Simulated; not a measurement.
# Single-point calculation, with input and output: MgW

The run: single-point calculation of MgW (4 atoms in the cell). Method and program: DFT, PBE, all-electron LAPW, Dirac equation with spin-orbit coupling.

It belongs to a series of runs on one base structure; here: spin-orbit coupling on, LAPW.

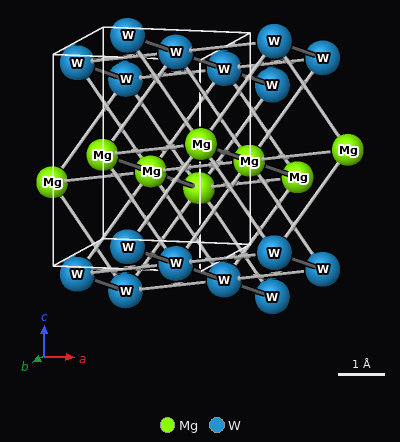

*The structure (ball-and-stick view of the cell of the calculation, set on other vectors, repeated 2 × 2 × 1, seen at an oblique angle). An atom can appear more than once, as a periodic image.*

Near neighbours in the periodic cell (some may lie outside the picture): Mg has 4 Mg at 2.72 Å and 4 W at 2.91 Å; W has 4 Mg at 2.91 Å and 4 W at 2.72 Å.

Input file
```yaml
crystal:
  lattice:
    - [4.7439411802, 0.0, 0.0147488451]
    - [0.0, 3.3756381698, 0.0]
    - [-0.0132192286, 0.0, 4.2749712719]
  atoms:
    - { symbol: Mg, position: [0.5, 0.2500028129, 0.75] }
    - { symbol: Mg, position: [0.5, 0.7499971871, 0.25] }
    - { symbol: W, position: [0.0, 0.7499905736, 0.75] }
    - { symbol: W, position: [0.0, 0.2500094264, 0.25] }
kpoints:
  mp_grid: { grid: [8, 7, 8] }
  band_path:
    path:
      - [0.0, 0.0, 0.0]
      - [-1.85847e-05, 0.0, -1.0]
      - [-1.85847e-05, -0.1882465786, -1.0]
      - [0.0, -0.8117534214, 0.0]
      - [0.0, 0.0, 0.0]
      - [0.4999999999, 0.0, 0.0]
      - [0.4999999999, -0.8117534214, 0.0]
      - [0.4999814152, -0.1882465786, -1.0]
      - [0.4999814152, 0.0, -1.0]
    npoints: 8
scf:
  occupations: { method: fermi_dirac, width: 0.05 }
hamiltonian:
  xc: pbe
  pseudopotentials: { kind: all_electron, lapw: { basis_error: 0.0005 } }
output:
  forces: true
  stress: true
  eigenvalues: true
magnetization:
  noncollinear: true
  spin_orbit: true
```

Run on 2 threads of Intel Xeon (Granite Rapids), 32 GiB of memory available, shared host.

Command:
```bash
dft run input.yaml --threads 2 --pin off --max-ram 6144MiB --backend cpu --events-out ev --progress --plain --runs-dir out
```

Log
```
Warning: the atoms were moved onto the symmetric positions of the space group found under crystal.symmetry.tolerance 1.0e-5 (fractional; no operation is sought that the atoms, as they stand in a round, miss by more than twice it, and no atom is moved by as much as it), and the run uses the moved positions. Before a round's move an operation carried an atom to 6.36e-5 Å from where it should land, the largest such distance. Atom 2 (counting from 0) moved farthest, by 3.18e-5 Å; the longest move in fractions of the cell, of whichever atom, is 0.94 of the tolerance, in 1 round. To run the atoms as typed, lower crystal.symmetry.tolerance until the operations that they miss are no longer found, or set crystal.symmetry.detect: false (a key that needs symmetry detection or time reversal refuses this as the deck is read). The positions used, in the order of the run's atom list: position: [0.5, 0.25, 0.75]; position: [0.5, 0.75, 0.25]; position: [0.0, 0.75, 0.75]; position: [0.0, 0.24999999999999997, 0.25];
Warning: 8 symmetry operations that the atoms keep within the bar at which the run's group was sought (crystal.symmetry.tolerance 1.0e-5, or twice it) were not taken beside the 8 unitary ones that the detection took (of a slab, those that keep its plane). If the more symmetric cell is meant, write the vectors of crystal.lattice to more decimals, or, with the positions in fractional coordinates, give it by lengths and angles (which lays the cell in the standard orientation, to which the deck's other Cartesian keys then refer), with the lengths that are meant to be equal typed equal, the angles likewise, and each angle that the symmetry fixes typed at its exact value (of a frozen-density pass: in the run whose state it reads). The detection then takes those 8 too, where the atoms keep them as a group. The lattice (crystal.lattice as typed, or as saved on a frozen-density pass laid at its state's geometry) misses each of them by more than the tolerance, the farthest off changing a squared length by the fraction 3.3e-5. The run does not impose them: its cell is that one, or, where this deck is also told that its lattice was moved onto its group, that cell laid onto the operations that were taken. If the cell is strained on purpose, what lies past the tolerance is rightly left out.
LAPW: plane waves up to 9.089 Å⁻¹, error target 5.0e-4 eV per atom; Dirac's equation on spinors; Mg in spheres of 1.362 Å, 10 of its electrons in bands; W in spheres of 1.362 Å, 44 of its electrons in bands (how accurate: hamiltonian.pseudopotentials.lapw.basis_error, Limitations)
Engine: dft, x86_64-unknown-linux-gnu
Pseudopotentials: kind: all_electron
Pseudopotential: Mg, LAPW, valence charge 10, lapw/all_electron/dirac/gaussian/Mg, Dirac's equation, gaussian nucleus
Pseudopotential: W, LAPW, valence charge 44, lapw/all_electron/dirac/gaussian/W, Dirac's equation, gaussian nucleus
Functional definition: PBE
  parameter kappa = 0.804
  parameter beta = 0.06672455060314922
  exchange = pbe_x(kappa = kappa, mu = beta*pi^2/3)
  correlation = pbe_c(beta = beta)
non-collinear run that drives no moment, with spin-orbit: no starting moment large enough to seed its density (crystal.atoms[].spin), no starting occupations that ask for one, no magnetisation constraint and no magnetic field, so the semilocal B_xc is pinned to zero
Crystal: 4 atoms, lattice volume = 68.459 Å³
Basis set: ecut = 314.73554759465543 eV, 865 PW (Γ), exchange–correlation at level 2
Bands: 130, of which v1, the nominal top of the filled ones, is band 108 counted from 1 (107 counted from 0)
Symmetry: 8 space group operations + 8 with time reversal
Magnetic group: BNS 12.59 (UNI 66), of the structure as read, at distance tolerance 4.1e-5 Å
k-points: 136 of 448
Non-local potential: Mg, projectors of the file, none
Non-local potential: W, projectors of the file, none
Initial density: superposition of atomic densities (chi_scale 0.1, normalization cell, long waves kept (reshape's long-wave potential 0.01 eV rms))
Initial wavefunctions: plane waves of lowest kinetic energy (no species holds an atomic orbital)
Functional: x = pbe(κ = 0.804, μ = 0.2195149727645171), c = pbe(β = 0.06672455060314922)
iter 1 solved again at ethr=1.01e-3 eV; its pass at ethr=1.00e-1 eV (dr2=1.10e0 eV) is discarded
SCF iter   1: F=—  HF=-890580.425459 eV  |F-HF|=—  |Δ(HF+E_count)|=         —  Δρ=2.97e-2  dr2=1.10e0  dr2_m=0.00e0 (ungated)  ethr=1.01e-3  |M|=0.00e0 ∫|m|=0.00e0 μB  β_m=0.30  ⟨swp⟩=2.0  Hψ=108258  notcnv=0
preconditioner: auto → Kerker (q_TF=auto, 2.944 Å⁻¹)  [metal: Δε(μ)=0.032 eV  Ē_g=22.996 eV  σ=0.050 eV  W_gap=0.16  n_scr=30 (ndim 8)  ℏωp=29.8 eV  f_vac=0.000  D(μ)=1.38/eV (n_scr^D=6)]
spin=Noncollinear: Kerker preconditioning applied to the charge; magnetization (m_x, m_y, m_z) channels mix plain (no charge-response kernel on spin).
SCF iter   2: F=—  HF=-890580.229186 eV  |F-HF|=—  |Δ(HF+E_count)|=   1.96e-1  Δρ=2.39e-2  dr2=9.81e-1  dr2_m=0.00e0 (ungated)  ethr=1.01e-3  |M|=0.00e0 ∫|m|=0.00e0 μB  β_m=0.53  ⟨swp⟩=2.0  Hψ=53012  notcnv=0  defer=4
SCF iter   3: F=—  HF=-890580.019093 eV  |F-HF|=—  |Δ(HF+E_count)|=   2.10e-1  Δρ=1.29e-2  dr2=3.52e-1  dr2_m=0.00e0 (ungated)  ethr=9.08e-4  |M|=0.00e0 ∫|m|=0.00e0 μB  β_m=0.57  ⟨swp⟩=2.0  Hψ=51160  notcnv=0
SCF iter   4: F=—  HF=-890579.921631 eV  |F-HF|=—  |Δ(HF+E_count)|=   9.75e-2  Δρ=4.95e-3  dr2=6.46e-2  dr2_m=0.00e0 (ungated)  ethr=3.26e-4  |M|=0.00e0 ∫|m|=0.00e0 μB  β_m=0.67  ⟨swp⟩=2.0  Hψ=51632  notcnv=0
iter 5 solved again at ethr=4.78e-6 eV; its pass at ethr=5.98e-5 eV (dr2=5.16e-3 eV) is discarded
SCF iter   5: F=—  HF=-890579.909344 eV  |F-HF|=—  |Δ(HF+E_count)|=         —  Δρ=1.84e-3  dr2=5.16e-3  dr2_m=0.00e0 (ungated)  ethr=4.78e-6  |M|=0.00e0 ∫|m|=0.00e0 μB  β_m=0.71  ⟨swp⟩=2.0  Hψ=88536  notcnv=0
the basis was enlarged: its passes take 6.1 MiB over the memory plan, 2 of 2 planned eigensolver slots
SCF iter   6: F=—  HF=-890579.905775 eV  |F-HF|=—  |Δ(HF+E_count)|=   3.57e-3  Δρ=6.82e-4  dr2=3.48e-4  dr2_m=0.00e0 (ungated)  ethr=4.77e-6  |M|=0.00e0 ∫|m|=0.00e0 μB  β_m=0.85  ⟨swp⟩=2.2  Hψ=51320  notcnv=0
SCF iter   7: F=—  HF=-890579.905772 eV  |F-HF|=—  |Δ(HF+E_count)|=   3.10e-6  Δρ=1.85e-4  dr2=2.67e-5  dr2_m=0.00e0 (ungated)  ethr=3.23e-7  |M|=0.00e0 ∫|m|=0.00e0 μB  β_m=0.89  ⟨swp⟩=2.0  Hψ=51278  notcnv=0
SCF iter   8: F=—  HF=-890579.905768 eV  |F-HF|=—  |Δ(HF+E_count)|=   4.40e-6  Δρ=3.84e-5  dr2=1.36e-6  dr2_m=0.00e0 (ungated)  ethr=2.47e-8  |M|=0.00e0 ∫|m|=0.00e0 μB  β_m=0.77  ⟨swp⟩=2.0  Hψ=51274  notcnv=0
SCF iter   9: F=—  HF=-890579.905766 eV  |F-HF|=—  |Δ(HF+E_count)|=   1.32e-6  Δρ=2.46e-5  dr2=3.59e-7  dr2_m=0.00e0 (ungated)  ethr=1.26e-9  |M|=0.00e0 ∫|m|=0.00e0 μB  β_m=0.88  ⟨swp⟩=2.0  Hψ=51274  notcnv=0
SCF iter  10: F=-890579.905766 eV  HF=-890579.905766 eV  |F-HF|=1.01e-8  |Δ(HF+E_count)|=   3.76e-8  Δρ=6.05e-6  dr2=3.29e-8  dr2_m=0.00e0 (ungated)  ethr=3.32e-10  |M|=0.00e0 ∫|m|=0.00e0 μB  ⟨swp⟩=2.0  Hψ=51274  notcnv=0
SCF 1 converged in 10 iterations: F = -890579.905766 eV  dr2 = 3.29e-8
```

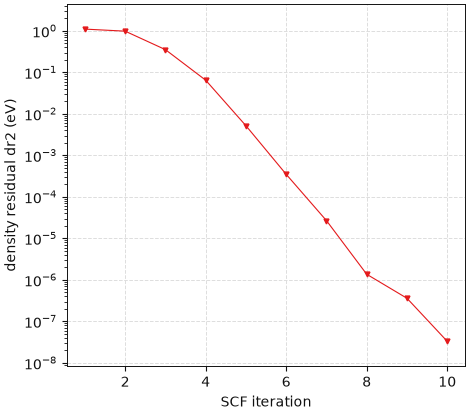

*Convergence of the self-consistent field: density residual dr2 against the SCF iteration.*

The residual falls at every step.

```
NSCF: frozen V_eff on 65 k-points
SCF converged after 10 iterations
Magnetization: |M| = 0.0000 μB,  M = (+0.0000, +0.0000, +0.0000) μB
Absolute magnetization: 0.0000 μB (∫|m|)
  site 0: m = (+0.0000, +0.0000, +0.0000) μB, |m| = 0.0000 μB  (R = 1.36 Å)
  site 1: m = (+0.0000, +0.0000, +0.0000) μB, |m| = 0.0000 μB  (R = 1.36 Å)
  site 2: m = (+0.0000, +0.0000, +0.0000) μB, |m| = 0.0000 μB  (R = 1.36 Å)
  site 3: m = (+0.0000, +0.0000, +0.0000) μB, |m| = 0.0000 μB  (R = 1.36 Å)
Free energy (F): -890579.905766 eV
Harris-Foulkes:  -890579.905766 eV  (|F-HF|=1.01e-8)
Internal energy: -890579.889642 eV  (E = F + TS)
E sigma→0 (E₀):  -890579.897704 eV
Entropy (-TS):   -0.016124 eV (-4.031 meV/atom)
Fermi energy:    16.805064 eV
--- Per-component energies (eV) ---
  E_band       = -10254.930441
  E_kinetic    = 1001550.871428
  E_xc         = -18604.667465
  E_electrostatic = -1873526.093605  (all electrons and nuclei)
  E_smearing   = -0.016124  (= −TS)
  E_closure    = 0.000000  (closes the sum)
  E_atoms      = -890555.424069  (free atoms, spherical and without spin; not in F)
  Σ components = -890579.905766   (vs F -890579.905766, Δ=0.00e0)
  Basis errors (estimates in eV, not in F): energy 8.4e-5 per atom: plane waves 6.4e-5 (3.3e-5 summed), levels above the bands 1.2e-70, relativity 3.4e-8, radial functions 2.0e-5, core shells 3.1e-8; eigenvalues (radial functions only) 9.5e-7; not estimated: angular momenta, meshes, grids; target (lapw.basis_error) 5.0e-4; muffin-tin radii Mg 1.362 Å, W 1.362 Å
--- Forces (eV/Å), atoms counted from 1 ---
  atom   1  Mg     0.00000000     0.00000000     0.00000000
  atom   2  Mg     0.00000000     0.00000000     0.00000000
  atom   3  W      0.00000000     0.00000000     0.00000000
  atom   4  W      0.00000000     0.00000000     0.00000000
  max |Σ_I F_I| component: 0.00e0 eV/Å
--- Stress (GPa, compression-positive) ---
       -0.195972      -0.000000      -0.004559
       -0.000000      -0.063304      -0.000000
       -0.004559      -0.000000       1.052287
  P = ⅓ Tr σ = 0.2643 GPa (2.643 kbar)
--- Band table (eV; the first three rows and the last of 136) ---
  k-point 0: bands = ["-449.6114", "-449.6114", "-449.6114", "-449.6114", "-381.8418", "-381.8418", "-381.8418", "-381.8418", "-381.8219", "-381.8219", "-381.8219", "-381.8219", "-223.1035", "-223.1035", "-223.1035", "-223.1035", "-223.0825", "-223.0825", "-223.0825", "-223.0825", "-210.6218", "-210.6218", "-210.6218", "-210.6218", "-210.6064", "-210.6064", "-210.6064", "-210.6064", "-210.5822", "-210.5822", "-210.5821", "-210.5821", "-58.0865", "-58.0865", "-58.0689", "-58.0689", "-56.6400", "-56.6400", "-56.5136", "-56.5136", "-28.1744", "-28.1744", "-27.8810", "-27.8810", "-25.0653", "-25.0653", "-25.0041", "-25.0041", "-24.8089", "-24.8089", "-24.7265", "-24.7265", "-24.7081", "-24.7081", "-24.7060", "-24.7060", "-18.7114", "-18.7114", "-18.3252", "-18.3252", "-18.2040", "-18.2040", "-17.7053", "-17.7053", "-12.1016", "-12.1016", "-12.0998", "-12.0998", "-12.0882", "-12.0882", "-12.0873", "-12.0873", "-12.0577", "-12.0577", "-12.0522", "-12.0522", "-9.8729", "-9.8729", "-9.8695", "-9.8695", "-9.8550", "-9.8550", "-9.8498", "-9.8498", "-9.8424", "-9.8424", "-9.8397", "-9.8397", "-9.8170", "-9.8170", "-9.8058", "-9.8058", "8.6621", "8.6621", "12.5290", "12.5290", "12.8085", "12.8085", "14.2771", "14.2771", "14.5161", "14.5161", "16.0617", "16.0617", "16.0904", "16.0904", "16.4809", "16.4809", "17.3295", "17.3295", "19.0592", "19.0592", "19.8655", "19.8655", "20.4691", "20.4691", "21.6320", "21.6320", "22.0593", "22.0593", "23.4534", "23.4534", "23.5607", "23.5607", "24.6093", "24.6093", "24.9120", "24.9120", "26.8440", "26.8440"]
  k-point 1: bands = ["-449.6114", "-449.6114", "-449.6114", "-449.6114", "-381.8418", "-381.8418", "-381.8418", "-381.8418", "-381.8219", "-381.8219", "-381.8219", "-381.8219", "-223.1035", "-223.1035", "-223.1035", "-223.1035", "-223.0825", "-223.0825", "-223.0825", "-223.0825", "-210.6218", "-210.6218", "-210.6218", "-210.6218", "-210.6064", "-210.6064", "-210.6064", "-210.6064", "-210.5822", "-210.5822", "-210.5821", "-210.5821", "-58.0859", "-58.0859", "-58.0696", "-58.0696", "-56.6352", "-56.6352", "-56.5184", "-56.5184", "-28.1630", "-28.1630", "-27.8919", "-27.8919", "-25.0628", "-25.0628", "-25.0062", "-25.0062", "-24.8059", "-24.8059", "-24.7297", "-24.7297", "-24.7082", "-24.7082", "-24.7063", "-24.7063", "-18.6767", "-18.6767", "-18.3210", "-18.3210", "-18.2102", "-18.2102", "-17.7465", "-17.7465", "-12.1015", "-12.1015", "-12.0999", "-12.0999", "-12.0882", "-12.0882", "-12.0874", "-12.0874", "-12.0577", "-12.0577", "-12.0527", "-12.0527", "-9.8726", "-9.8726", "-9.8693", "-9.8693", "-9.8549", "-9.8549", "-9.8500", "-9.8500", "-9.8425", "-9.8425", "-9.8398", "-9.8398", "-9.8172", "-9.8172", "-9.8067", "-9.8067", "8.8316", "8.8316", "12.6099", "12.6099", "12.9783", "12.9783", "14.4716", "14.4716", "14.5350", "14.5350", "15.3876", "15.3876", "15.9626", "15.9626", "16.4742", "16.4742", "17.8952", "17.8952", "18.9342", "18.9342", "19.7639", "19.7639", "20.3006", "20.3006", "21.5586", "21.5586", "21.6708", "21.6708", "23.4310", "23.4310", "23.4388", "23.4388", "23.9705", "23.9705", "25.1082", "25.1082", "27.0422", "27.0422"]
  k-point 2: bands = ["-449.6114", "-449.6114", "-449.6114", "-449.6114", "-381.8418", "-381.8418", "-381.8418", "-381.8418", "-381.8219", "-381.8219", "-381.8219", "-381.8219", "-223.1035", "-223.1035", "-223.1035", "-223.1035", "-223.0825", "-223.0825", "-223.0825", "-223.0825", "-210.6218", "-210.6218", "-210.6218", "-210.6218", "-210.6064", "-210.6064", "-210.6064", "-210.6064", "-210.5822", "-210.5822", "-210.5821", "-210.5821", "-58.0839", "-58.0839", "-58.0715", "-58.0715", "-56.6216", "-56.6216", "-56.5322", "-56.5322", "-28.1307", "-28.1307", "-27.9232", "-27.9232", "-25.0556", "-25.0556", "-25.0123", "-25.0123", "-24.7973", "-24.7973", "-24.7389", "-24.7389", "-24.7084", "-24.7084", "-24.7071", "-24.7071", "-18.5771", "-18.5771", "-18.3083", "-18.3083", "-18.2274", "-18.2274", "-17.8621", "-17.8621", "-12.1013", "-12.1013", "-12.1001", "-12.1001", "-12.0882", "-12.0882", "-12.0876", "-12.0876", "-12.0577", "-12.0577", "-12.0539", "-12.0539", "-9.8718", "-9.8718", "-9.8690", "-9.8690", "-9.8545", "-9.8545", "-9.8505", "-9.8505", "-9.8426", "-9.8426", "-9.8400", "-9.8400", "-9.8175", "-9.8175", "-9.8092", "-9.8092", "9.3213", "9.3213", "12.6408", "12.6408", "13.4721", "13.4721", "14.4949", "14.4949", "14.6485", "14.6485", "15.0433", "15.0433", "15.6566", "15.6566", "16.6972", "16.6972", "18.1279", "18.1279", "18.5548", "18.5548", "18.8341", "18.8341", "20.3123", "20.3123", "20.6794", "20.6794", "21.7887", "21.7887", "22.6574", "22.6574", "23.4903", "23.4903", "23.6449", "23.6449", "25.4216", "25.4216", "26.7844", "26.7844"]
  k-point 135: bands = ["-449.6114", "-449.6114", "-449.6114", "-449.6114", "-381.8418", "-381.8418", "-381.8418", "-381.8418", "-381.8219", "-381.8219", "-381.8219", "-381.8219", "-223.1035", "-223.1035", "-223.1035", "-223.1035", "-223.0825", "-223.0825", "-223.0825", "-223.0825", "-210.6218", "-210.6218", "-210.6218", "-210.6218", "-210.6064", "-210.6064", "-210.6064", "-210.6064", "-210.5822", "-210.5822", "-210.5822", "-210.5822", "-58.0772", "-58.0772", "-58.0772", "-58.0772", "-56.5737", "-56.5737", "-56.5737", "-56.5737", "-28.0481", "-28.0481", "-28.0481", "-28.0481", "-25.0434", "-25.0434", "-25.0434", "-25.0434", "-24.7739", "-24.7739", "-24.7739", "-24.7739", "-24.7006", "-24.7006", "-24.7006", "-24.7006", "-18.6085", "-18.6085", "-18.6085", "-18.6085", "-17.9367", "-17.9367", "-17.9367", "-17.9367", "-12.1006", "-12.1006", "-12.1006", "-12.1006", "-12.0881", "-12.0881", "-12.0881", "-12.0881", "-12.0555", "-12.0555", "-12.0555", "-12.0555", "-9.8708", "-9.8708", "-9.8708", "-9.8708", "-9.8531", "-9.8531", "-9.8531", "-9.8531", "-9.8423", "-9.8423", "-9.8423", "-9.8423", "-9.8107", "-9.8107", "-9.8107", "-9.8107", "12.8164", "12.8164", "12.8164", "12.8164", "13.1853", "13.1853", "13.1853", "13.1853", "15.7445", "15.7445", "15.7445", "15.7445", "16.2732", "16.2732", "16.2732", "16.2732", "17.0773", "17.0773", "17.0773", "17.0773", "19.4916", "19.4916", "19.4916", "19.4916", "19.8311", "19.8311", "19.8311", "19.8311", "21.6893", "21.6893", "21.6893", "21.6893", "25.3803", "25.3803", "25.3803", "25.3803", "28.3340", "28.3340"]
```

Summary

- outcome: converged
- space group (tolerance 0.01 Å): Cmmm (65)
- electrons in bands (core shells apart): 108
- free energy: −890579.9058 eV
- Fermi energy: 16.805 eV
- net moment of the cell: 0.00 μB
- integrated absolute moment: 0.00 μB
- pressure: 0.26 GPa
- largest force (length of the vector): under 0.001 eV/Å
- wall time: 11 min (CPU time 22 min)
- peak memory: 3.9 GiB

The program warns: near-symmetries of the structure were not used; the structure was made exactly symmetric.
